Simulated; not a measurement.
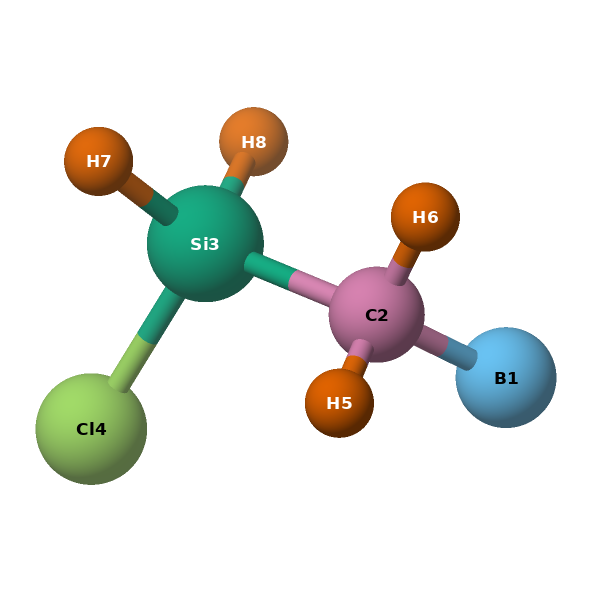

The atoms are numbered. Computed geometry: PBE0-D4/def2-TZVP optimisation. No frequency run is at hand to confirm it as a minimum.

Question: How are the neighbours of atom 3 arranged?

Answer: Si3 has 4 neighbours (C2 at 1.88, Cl4 at 2.05, H7 at 1.48, H8 at 1.48 Å); the arrangement is tetrahedral.

Question: Describe the coordination of atom 2.

Answer: C2 has 4 neighbours (B1 at 1.53, Si3 at 1.88, H5 at 1.10, H6 at 1.10 Å); the arrangement is tetrahedral.

Question: What is the dihedral angle B1–C2–Si3–Cl4?

Answer: 71° in size, that is gauche.

Cost: the PBE0-D4/def2-TZVP run behind this (8 atoms in its input) took 33 s of wall time on 2 threads of Arm Neoverse V1. The host was shared, so the time is rough. The program was a development build.
